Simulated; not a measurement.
# Quasiparticle gap of MoS2/WS2 (van der Waals superlattice) (P3m1), part 2 of 2

How far does one-shot GW move the PBEsol gap of MoS2/WS2 (van der Waals superlattice) (P3m1)?

PBEsol, then G0W0 on it, plane waves, PAW. Known limits of the many-body steps: finite bands, screening cutoff and k mesh; no spin-orbit coupling in G0W0.

So far. Step 2 (Bands along the symmetry lines): Over mesh and path the gap is 0.589 eV, from k = Γ to k = (0.167, 0.167, 0.000). The least direct gap found is 1.657 eV, at k = (0.333, 0.333, 0.000).

The structure was built from a prototype and need not be the compound's stable phase.

In doubt: masses and optical values from hybrid runs of this build are listed as unsure (in some of the runs), which bears on the screening that GW takes from such a start.

## 3. One-shot GW

G0W0 replaces the xc potential by a self-energy built once from the orbitals of the start. Levels are corrected in the window of bands that the input names, at points of the mesh.

This step: G0W0 on PBEsol, plane waves, PAW; PAW set soft_1.

input.yaml reads:

```yaml
crystal:
  lattice:
    - [3.1121120014, 0.0, 0.0]
    - [-1.5560560007, 2.6951680527, 0.0]
    - [0.0, 0.0, 11.7440162626]
  atoms:
    - { symbol: Mo, position: [0.3333333333, 0.6666666667, 0.2499747247] }
    - { symbol: S, position: [0.6666666667, 0.3333333333, 0.3829651741] }
    - { symbol: S, position: [0.6666666667, 0.3333333333, 0.1169856793] }
    - { symbol: W, position: [0.6666666667, 0.3333333333, 0.750025261] }
    - { symbol: S, position: [0.3333333333, 0.6666666667, 0.8840237041] }
    - { symbol: S, position: [0.3333333333, 0.6666666667, 0.6160254567] }
kpoints:
  mp_grid: { grid: [9, 9, 2] }
hamiltonian:
  xc: pbesol
  pseudopotentials: { kind: paw, paw: { folder: soft_1 }, xc_functional: pbe }
scf:
  occupations: { method: fixed }
gw:
  n_empty_bands: 410
  ecut_chi: 150.0
  qp_bands: [v2, c2]
  qp_kpoints: band_edges
  screening: { model: contour_deformation }
```

The run is started by

```
dft run input.yaml --threads 3 --pin off --max-ram 92160MiB --backend cuda --events-out ev --progress --plain --runs-dir out --devices 1 --max-vram 13GiB
```

Numbers of over 12 decimals in the logs are rounded to 6 here.

The program printed:

```text
GPUs: using 1 of 1 available (devices: 1).
[...]
GPU FFT provider: cuFFT
GPU libraries: cuBLAS 13.8.2, cuFFT 12.4.0, cuSOLVER 12.3.4
Crystal: 6 atoms, lattice volume = 98.505 Å³
Basis set: ecut = 420 eV, 1899 PW (Γ)
Bands: 32, of which v1, the nominal top of the filled ones, is band 26 counted from 1 (25 counted from 0)
Symmetry: 6 space group operations
[...]
k-points: 24 of 162 (time reversal used)
[...]
GPU buffer pool allocated for 46080 grid points (all kernels)
[...]
SCF iter   1: F=—  HF=-18701.509767 eV  |F-HF|=—  |Δ(HF+E_count)|=         —  Δρ=5.28e-2  dr2=4.14e0  ethr=3.10e-3  ⟨swp⟩=5.1  Hψ=3470  notcnv=0  defer=31
[...]
SCF iter   9: F=-18700.197644 eV  HF=-18700.197644 eV  |F-HF|=9.48e-9  |Δ(HF+E_count)|=   1.01e-6  Δρ=6.35e-6  dr2=4.26e-8  ethr=1.92e-10  ⟨swp⟩=7.8  Hψ=4127  notcnv=0
SCF 1 converged in 9 iterations: F = -18700.197644 eV  dr2 = 4.26e-8
[...]
NSCF: frozen V_eff on 24 k-points, pencils in batches of 32, up to order 128
the band table was solved once the SCF had ended and its energy, with any forces and stress, was formed, with the checks that follow a solve (3216 applications of the Hamiltonian). They found nothing against the state; the energy, forces and stress were not computed again (output.eigenvalues in the input reference)
[...]
NSCF: frozen V_eff on 24 k-points
G₀W₀ screening: q 1/24
[... further progress lines ...]
[...]
SCF converged after 9 iterations
Free energy (F): -18700.197644 eV
[...]
Internal energy: -18700.197644 eV  (E = F + TS)
E sigma→0 (E₀):  -18700.197644 eV
Fermi energy:    12.735333 eV
[...]
--- Band table (eV; the first three rows and the last of 24) ---
  k-point 0: bands = [... 22 lower, 10.4823, 11.1327, 11.6211, 12.7353, 14.7282, 14.7282, 14.8838, 14.8838, ... 2 higher]
  k-point 1: bands = [... 22 lower, 10.4629, 10.4629, 12.3803, 12.5114, 14.7111, 14.7111, 14.9239, 14.9239, ... 2 higher]
  k-point 2: bands = [... 22 lower, 10.4620, 11.1785, 11.6664, 12.2329, 14.5746, 14.5767, 14.6480, 14.9132, ... 2 higher]
  k-point 23: bands = [... 22 lower, 9.4683, 9.4726, 11.7501, 11.9189, 13.7116, 14.0679, 14.6818, 15.0380, ... 2 higher]
--- G₀W₀: contour deformation, 8 samples at zero and on the imaginary axis and 2 off it, 162 q-points, 410 empty bands' worth ---
  eigenvalues of the whole cell's RPA ε∞ on this k-mesh (on a slab, of 1 + 4πα/V) = 8.1953, 14.8279, 14.8279; static W/v taken at q = 0 is 0.081400
  gw.qp_kpoints: band_edges: 16 of 24 stored k-points solved, in 1 pass; an edge of the gap read off the rows below is read off those points alone
    valence top: of the k-points left out ik 11 came nearest to being solved in a further pass, in band 25 (counted from 1, as in the quasiparticle table): it holds the edge there only if its correction is more favourable than any solved in that band by at least 1.114 eV; those differ by 0.496 eV
    conduction bottom: of the k-points left out ik 15 came nearest to being solved in a further pass, in band 27 (counted from 1, as in the quasiparticle table): it holds the edge there only if its correction is more favourable than any solved in that band by at least 0.607 eV; those differ by 0.201 eV
    ik  band        ε_KS         Σx   Σc(E_QP)       V_xc       Z   E_QP_lin       E_QP  E_QP is
     0    25     11.6211   -18.7485     1.7259   -16.5645  0.7603    11.1601    11.1630  root
     0    26     12.7353   -19.5985     0.3029   -19.1794  0.7558    12.6191    12.6192  root
     0    27     14.7282   -13.7238    -4.4119   -18.4763  0.7484    15.0707    15.0688  root
     0    28     14.7282   -13.7238    -4.4119   -18.4763  0.7484    15.0707    15.0688  root
     1    25     12.3803   -19.4962     0.6668   -18.6990  0.7515    12.2498    12.2500  root
     1    26     12.5114   -19.2577     0.6094   -18.4316  0.7619    12.2943    12.2947  root
     1    27     14.7111   -13.7394    -4.3796   -18.4557  0.7491    15.0497    15.0478  root
     1    28     14.7111   -13.7394    -4.3796   -18.4557  0.7491    15.0497    15.0478  root
     2    25     11.6664   -18.8062     1.7122   -16.6392  0.7600    11.2089    11.2116  root
     2    26     12.2329   -19.3300     0.5579   -18.6392  0.7557    12.0998    12.1000  root
     2    27     14.5746   -13.8421    -4.4835   -18.7111  0.7536    14.9626    14.9602  root
     2    28     14.5767   -13.9188    -4.2898   -18.4669  0.7425    14.8362    14.8350  root
     3    25     12.0624   -19.4340     0.8303   -18.4643  0.7505    11.9227    11.9229  root
     3    26     12.1624   -19.2028     0.7795   -18.2000  0.7606    11.9386    11.9390  root
     3    27     14.5648   -13.8922    -4.4729   -18.7432  0.7532    14.9452    14.9429  root
     3    28     14.6404   -13.9424    -4.3218   -18.5319  0.7390    14.9096    14.9082  root
     4    25     11.0963   -18.8792     1.8755   -16.5672  0.7534    10.6568    10.6597  root
     4    26     11.1918   -19.1789     1.0960   -17.9452  0.7496    11.0538    11.0541  root
     4    27     13.8343   -13.6738    -4.0819   -18.0434  0.7575    14.1231    14.1221  root
     4    28     14.2650   -14.3329    -4.1696   -18.8121  0.7456    14.5761    14.5746  root
     6    25     10.6329   -19.6973     1.8113   -17.5912  0.7495    10.3366    10.3381  root
     6    26     10.8712   -19.1136     1.3020   -17.6912  0.7462    10.7506    10.7509  root
     6    27     14.0144   -14.2091    -4.3411   -18.9145  0.7511    14.3808    14.3787  root
     6    28     14.1420   -15.3853    -4.4349   -20.2518  0.7398    14.5770    14.5737  root
    10    25     11.4212   -18.9189     1.7945   -16.6801  0.7568    10.9743    10.9769  root
    10    26     11.4844   -19.2342     0.9352   -18.1539  0.7520    11.3390    11.3392  root
    10    27     13.8228   -13.5787    -3.9380   -17.7725  0.7582    14.0794    14.0786  root
    10    28     14.4062   -14.1060    -4.2770   -18.6879  0.7451    14.7126    14.7110  root
    12    25     10.9044   -19.7171     1.2984   -18.3340  0.7411    10.8196    10.8198  root
    12    26     11.0208   -19.5956     1.2437   -18.1941  0.7503    10.8626    10.8630  root
    12    27     13.4323   -13.5671    -3.8863   -17.7536  0.7626    13.7334    13.7324  root
    12    28     14.3223   -14.8851    -4.5390   -19.8306  0.7400    14.7318    14.7287  root
    13    25     10.9479   -19.7601     1.2807   -18.4205  0.7388    10.8890    10.8891  root
    13    26     11.0288   -19.5367     1.2874   -18.0443  0.7532    10.8231    10.8237  root
    13    27     13.8200   -14.0874    -4.1219   -18.5566  0.7528    14.1690    14.1674  root
    13    28     13.9757   -13.8308    -4.0985   -18.2363  0.7657    14.2838    14.2827  root
    14    25     11.0659   -18.9129     1.3063   -17.4044  0.7521    10.8631    10.8637  root
    14    26     11.2327   -19.3770     1.1673   -18.0518  0.7525    11.0745    11.0749  root
    14    27     13.8816   -14.4617    -4.2328   -19.0758  0.7531    14.2650    14.2630  root
    14    28     14.5612   -16.0920    -4.8640   -21.4412  0.7287    15.0519    15.0464  root
[...]
21    25     11.4715   -19.1438     0.7005   -18.4368  0.7474    11.4649    11.4649  root
    21    26     11.5655   -18.7811     0.7543   -17.8583  0.7625    11.3968    11.3971  root
    21    27     14.0470   -15.8482    -4.2543   -20.5351  0.7397    14.4829    14.4796  root
    21    28     14.4607   -14.8998    -4.2119   -19.4229  0.7593    14.7734    14.7719  root
    22    25     11.6810   -18.8138     0.4626   -18.3381  0.7529    11.6679    11.6679  root
    22    26     12.0513   -19.1621     0.3556   -18.7201  0.7609    11.9648    11.9648  root
    22    27     13.7078   -16.1990    -4.0398   -20.6951  0.7434    14.1669    14.1641  root
    22    28     14.0677   -15.8571    -3.9606   -20.1381  0.7643    14.3894    14.3882  root
    23    25     11.7501   -19.0722     0.3795   -18.7308  0.7490    11.7883    11.7883  root
    23    26     11.9189   -18.6237     0.4170   -18.0702  0.7657    11.7822    11.7825  root
    23    27     13.7116   -16.1855    -4.0391   -20.6793  0.7436    14.1690    14.1662  root
    23    28     14.0679   -15.8661    -3.9609   -20.1476  0.7641    14.3898    14.3885  root
```

It took 1.7 min on 1 × NVIDIA H100 80GB HBM3 (shared by 6 runs) with 3 threads of AMD EPYC 7R13 (Zen 3), shared host; peak memory 2.3 GiB; 3.1 min of CPU time.

This step gave:

* bands summed: 436
* RPA ε∞ on this mesh (eigenvalues): 8.195, 14.83, 14.83
* plane waves in the screening matrix: 401
* q-points in the mesh: 162
* G0W0 gap over the corrected points: 1.113 eV
* k of the valence top: 0, 0, 0
* k of the conduction bottom: 0.1111, 0.2222, 0
* starting gap on the mesh: 0.6969 eV
* Z at the valence top: 0.7558
* Z at the conduction bottom: 0.7626
* least direct G0W0 gap over the corrected points: 2.199 eV

Over 16 of 24 irreducible mesh points the G0W0 gap is 1.113 eV, from k = Γ to k = (0.111, 0.222, 0.000). The PBEsol gap of this run on the mesh is 0.697 eV. The two states that bound the G0W0 gap lie that far apart at the start, so the correction of the gap is 1.113 − 0.697 = +0.416 eV. The start of this run differs from the step before in mesh (12×12×2 and 9×9×2).

Labels follow the order of the start: v1 is the top filled band, c1 the lowest empty one; levels that stay degenerate share a row, the window can cut a multiplet, doubted levels are not marked in this list, bands outside the window were not corrected, and the list may be a part of the corrected levels. Levels before and after the correction, in eV, zero at the valence-band top of each column:

```csv
,conduction bottom,valence top
Kohn-Sham,0.70,0.00
G0W0,1.11,0.00
```

```csv
,level,occupation,energy (eV)
Kohn-Sham,Γ v2,2,-1.114
Kohn-Sham,Γ v1,2,0.000
Kohn-Sham,Γ c1-c2,0,1.993
Kohn-Sham,(0.111 0.222 0) v2,2,-1.831
Kohn-Sham,(0.111 0.222 0) v1,2,-1.714
Kohn-Sham,(0.111 0.222 0) c1,0,0.697
Kohn-Sham,(0.111 0.222 0) c2,0,1.587
G0W0,Γ v2,2,-1.456
G0W0,Γ v1,2,0.000
G0W0,Γ c1-c2,0,2.450
G0W0,(0.111 0.222 0) v2,2,-1.799
G0W0,(0.111 0.222 0) v1,2,-1.756
G0W0,(0.111 0.222 0) c1,0,1.113
G0W0,(0.111 0.222 0) c2,0,2.110
```

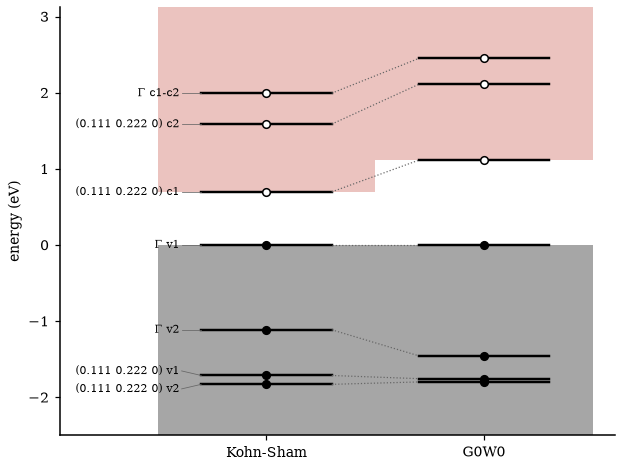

Levels before and after the correction. Shaded: valence and conduction bands. Filled marks are occupied levels, open marks empty ones.

The parts of the quasiparticle energy for the two states that bound the G0W0 gap, in eV on the run's own scale (QP = start + Σx + Σc − Vxc, with Σc at the quasiparticle energy):

```csv
edge,k,band,start,Σx,Σc,Vxc,Z,QP
valence top,Γ,26,12.735,−19.599,0.303,−19.179,0.756,12.619
conduction bottom,"(0.111, 0.222, 0.000)",27,13.432,−13.567,−3.886,−17.754,0.763,13.732
```

## 4. Spin-orbit coupling

This run has two-component orbitals with spin-orbit coupling.

This step: DFT, PBEsol with spin-orbit coupling, plane waves, PAW; PAW set soft_1.

Changes to input.yaml since step 3:

```diff
@@ -13,13 +13,23 @@
 kpoints:
-  mp_grid: { grid: [9, 9, 2] }
+  mp_grid: { grid: [12, 12, 2] }
+  band_path:
+    path:
+      - [0.0, 0.0, 0.0]
+      - [0.5, 0.0, 0.0]
+      - [0.33333333, 0.33333333, 0.0]
+      - [0.0, 0.0, 0.5]
+      - [0.5, 0.0, 0.5]
+      - [0.33333333, 0.33333333, 0.5]
+      - [0.1666666667, 0.1666666667, 0.0]
+    npoints: 1
 hamiltonian:
   xc: pbesol
-  pseudopotentials: { kind: paw, paw: { folder: soft_1 }, xc_functional: pbe }
+  pseudopotentials: { kind: paw_fr, paw: { folder: soft_1 }, xc_functional: pbe }
 scf:
-  occupations: { method: fixed }
-gw:
-  n_empty_bands: 410
-  ecut_chi: 150.0
-  qp_bands: [v2, c2]
-  qp_kpoints: band_edges
-  screening: { model: contour_deformation }
+  occupations: { method: fermi_dirac, width: 0.02 }
+  n_extra_bands: 12
+magnetization:
+  noncollinear: true
+  spin_orbit: true
+output:
+  eigenvalues: true
```

The program printed:

```text
[...]
GPUs: using 1 of 1 available (devices: 1).
[...]
non-collinear run that drives no moment, with spin-orbit: no starting moment large enough to seed its density (crystal.atoms[].spin), no starting occupations that ask for one, no magnetisation constraint and no magnetic field, so the semilocal B_xc is pinned to zero
[...]
GPU FFT provider: cuFFT
GPU libraries: cuBLAS 13.8.2, cuFFT 12.4.0, cuSOLVER 12.3.4
Crystal: 6 atoms, lattice volume = 98.505 Å³
Basis set: ecut = 420 eV, 1899 PW (Γ)
Bands: 64, of which v1, the nominal top of the filled ones, is band 52 counted from 1 (51 counted from 0)
Symmetry: 6 space group operations + 6 with time reversal
[...]
k-points: 38 of 288 (time reversal used)
Projection manifold: j_resolved (fully-relativistic pseudo-atomic orbitals)
[...]
GPU buffer pool allocated for 46080 grid points (all kernels)
[...]
SCF iter   1: F=—  HF=-18726.817092 eV  |F-HF|=—  |Δ(HF+E_count)|=         —  Δρ=5.33e-2  dr2=4.13e0  dr2_m=0.00e0 (ungated)  ethr=3.10e-3  |M|=0.00e0 ∫|m|=0.00e0 μB  |m|>n=0.0e0 m-floor=0.0e0 τ_xc=0.0e0  β_m=0.30  ⟨swp⟩=7.8  Hψ=13405  notcnv=0
[...]
spin=Noncollinear: Resta preconditioning applied to the charge; magnetization (m_x, m_y, m_z) channels mix plain (no charge-response kernel on spin).
SCF iter   2: F=—  HF=-18726.125657 eV  |F-HF|=—  |Δ(HF+E_count)|=   6.91e-1  Δρ=3.60e-2  dr2=2.11e0  dr2_m=0.00e0 (ungated)  ethr=3.10e-3  |M|=0.00e0 ∫|m|=0.00e0 μB  |m|>n=0.0e0 m-floor=0.0e0 τ_xc=0.0e0  β_m=0.58  ⟨swp⟩=2.6  Hψ=3977  notcnv=0  defer=176
[...]
SCF iter   9: F=-18725.490132 eV  HF=-18725.490132 eV  |F-HF|=2.04e-8  |Δ(HF+E_count)|=   9.49e-7  Δρ=5.78e-6  dr2=3.67e-8  dr2_m=0.00e0 (ungated)  ethr=1.92e-10  |M|=0.00e0 ∫|m|=0.00e0 μB  |m|>n=0.0e0 m-floor=0.0e0 τ_xc=0.0e0  ⟨swp⟩=10.2  Hψ=11060  notcnv=0
SCF 1 converged in 9 iterations: F = -18725.490132 eV  dr2 = 3.67e-8
[...]
SCF converged after 9 iterations
Magnetization: |M| = 0.0000 μB,  M = (+0.0000, +0.0000, +0.0000) μB
Absolute magnetization: 0.0000 μB (∫|m|)
  site 0: m = (+0.0000, +0.0000, +0.0000) μB, |m| = 0.0000 μB  (R = 0.98 Å)
  site 1: m = (+0.0000, +0.0000, +0.0000) μB, |m| = 0.0000 μB  (R = 0.98 Å)
  site 2: m = (+0.0000, +0.0000, +0.0000) μB, |m| = 0.0000 μB  (R = 0.98 Å)
  site 3: m = (+0.0000, +0.0000, +0.0000) μB, |m| = 0.0000 μB  (R = 0.99 Å)
  site 4: m = (+0.0000, +0.0000, +0.0000) μB, |m| = 0.0000 μB  (R = 0.99 Å)
  site 5: m = (+0.0000, +0.0000, +0.0000) μB, |m| = 0.0000 μB  (R = 0.99 Å)
Free energy (F): -18725.490132 eV
[...]
Internal energy: -18725.490132 eV  (E = F + TS)
E sigma→0 (E₀):  -18725.490132 eV
Fermi energy:    13.009079 eV
[...]
--- Band table (eV; the first three rows and the last of 38) ---
  k-point 0: bands = [... 48 lower, 11.6154, 11.6154, 12.7489, 12.7489, 14.6863, 14.6863, 14.7603, 14.7603, ... 8 higher]
  k-point 1: bands = [... 48 lower, 12.3818, 12.3818, 12.5296, 12.5296, 14.6734, 14.6734, 14.7457, 14.7457, ... 8 higher]
  k-point 2: bands = [... 48 lower, 11.6906, 11.6907, 12.4573, 12.4573, 14.6059, 14.6059, 14.7172, 14.7173, ... 8 higher]
  k-point 37: bands = [... 48 lower, 11.6815, 11.7315, 11.8224, 12.1173, 13.7085, 13.7115, 14.0107, 14.0625, ... 8 higher]
```

Run time: 9.5 s. Hardware: 1 × NVIDIA H100 80GB HBM3 (shared by 6 runs) with 3 threads; peak memory 0.98 GiB; 17 s of CPU time.

This step gave:

- gap: 0.5437 eV
- valence top at: Γ
- conduction bottom at: k = (0.167, 0.167, 0.000)
- least direct gap: 1.482 eV

Over mesh and listed points the gap is 0.544 eV, from k = Γ to k = (0.167, 0.167, 0.000). The least direct gap found is 1.482 eV, at k = (0.333, 0.333, 0.000). PBEsol+SOC against PBEsol: 0.544 − 0.589 = −0.045 eV, with the same mesh, set of files (read in its fully relativistic form for the spin-orbit run) and cutoff, and both edges at the same k points. The spin-orbit run sees mesh and listed points alone, so its gap is an upper bound: the coupling can move an edge off these points, the more so as this crystal has no centre of inversion, and the change over the zone, its sign included where it is small, is not known.

## 5. The runs together

Each gap is the least one over the points named; times are wall times on shared hosts, not benchmarks. A G0W0 time includes the run's own self-consistent start. Runs with listed points see these and the mesh alone, so an edge that moves elsewhere is missed. Rows marked * are further runs, not shown as steps, whose inputs differ from the G0W0 step on the same start in the columns given; solver thresholds can differ too.

```csv
level,mesh,"files, cutoff","bands summed, screening",points,gap (eV),valence top,conduction bottom,least direct gap (eV),time
PBEsol,12×12×2,"soft_1 PAW, 420 eV",-,mesh and path,0.589,Γ,"(0.167, 0.167, 0.000)",1.657,8.4 s
PBEsol+SOC,12×12×2,"soft_1 PAW, 420 eV",-,mesh and listed points,0.544,Γ,"(0.167, 0.167, 0.000)",1.482,9.5 s
G0W0@PBEsol*,9×9×2,"soft_1 PAW, 420 eV","129, 60 eV",16 of 24 irreducible mesh points,1.013,Γ,"(0.111, 0.222, 0.000)",2.208,36 s
G0W0@PBEsol,9×9×2,"soft_1 PAW, 420 eV","436, 150 eV",16 of 24 irreducible mesh points,1.113,Γ,"(0.111, 0.222, 0.000)",2.199,1.7 min
```

## 6. What came out

* PBEsol gap over mesh and path: 0.589 eV, from k = Γ to k = (0.167, 0.167, 0.000)
* G0W0@PBEsol gap over 16 of 24 irreducible mesh points: 1.113 eV, from k = Γ to k = (0.111, 0.222, 0.000)
* PBEsol+SOC gap over mesh and listed points: 0.544 eV
* GW settings: 9×9×2 mesh, 410 empty bands, screening to 150 eV, PAW set soft_1 files
* known limits: finite bands, screening cutoff and k mesh; no spin-orbit coupling in G0W0

What this shows: Over 16 of 24 irreducible mesh points the G0W0 gap is 1.113 eV, from k = Γ to k = (0.111, 0.222, 0.000). The PBEsol gap of this run on the mesh is 0.697 eV. The two states that bound the G0W0 gap lie that far apart at the start, so the correction of the gap is 1.113 − 0.697 = +0.416 eV. The valence state moves by 12.619 − 12.735 = −0.116 eV and the conduction state by 13.732 − 13.432 = +0.300 eV, on the run's own scale; with 129 bands the edge states move by +0.450 and +0.766 eV, so the split between the edges depends on the bands and cutoff. Over mesh and path, PBEsol puts the conduction bottom at k = (0.167, 0.167, 0.000), where no G0W0 correction was computed. The G0W0 gap over the whole zone is therefore not known from this run; at its settings it can only be equal to or under the 1.113 eV found, and no correction is carried over from another point. For the start itself the gap is 0.589 eV over mesh and path and 0.697 eV on the mesh of the G0W0 run, in runs that differ in mesh (12×12×2 and 9×9×2). From 129 bands and 60 eV to 436 bands and 150 eV the gap moves by 1.113 − 1.013 = +0.100 eV; bands and screening cutoff rise together, so their parts are not told apart. Two runs can't test a law of convergence, so the limit is not known. G0W0 on other starts in this series, not shown as steps and not all at these settings: 1.251 eV on HSE06 (9×9×2, soft_1 PAW, 216 bands, 90 eV). PBEsol+SOC against PBEsol: 0.544 − 0.589 = −0.045 eV, with the same mesh, set of files (read in its fully relativistic form for the spin-orbit run) and cutoff, and both edges at the same k points. The spin-orbit run sees mesh and listed points alone, so its gap is an upper bound: the coupling can move an edge off these points, the more so as this crystal has no centre of inversion, and the change over the zone, its sign included where it is small, is not known. What spin-orbit coupling does to the G0W0 levels was not computed, so no sum with the G0W0 gap is formed. The G0W0 runs are scalar-relativistic. No pair of G0W0 runs that differ in the mesh alone is shown (9×9×2 is a supercell whose nearest images lie 23 Å apart), so the error from the mesh is not known here. G0W0 is shown with one set of atomic data (soft_1 PAW), so the error from the files is not known here.

[Paths, hosts, dates, memory and timing lines, banners, echoed tables and standing remarks are left out of the program output.]

[Logs are printed without paths, hosts, clocks, repeated set-up lines and the standing remarks that a program may print on its own settings, such as how far it seeks lower states.]

[Runs of the session that timed out or met a known fault of the program may be left out.]

[Cells called generated may have been cut or substituted from an entry of the Crystallography Open Database or the Materials Project.]

[Hosts, paths, dates, database ids (printed as entryN), source tags and the programs' standing remarks are cut or masked in the printed files.]

[Where an RPA ε∞ is given, it is that of the G0W0 mesh and is not shown converged in it. Names of k-points follow the symmetry that the program found, which can be lower than the space group named. Band edges on a path are those of the sampled points; other points can move an edge, and change direct to indirect where valleys lie close.]

[Hybrid gaps are those of their k-mesh and are not shown converged in it.]
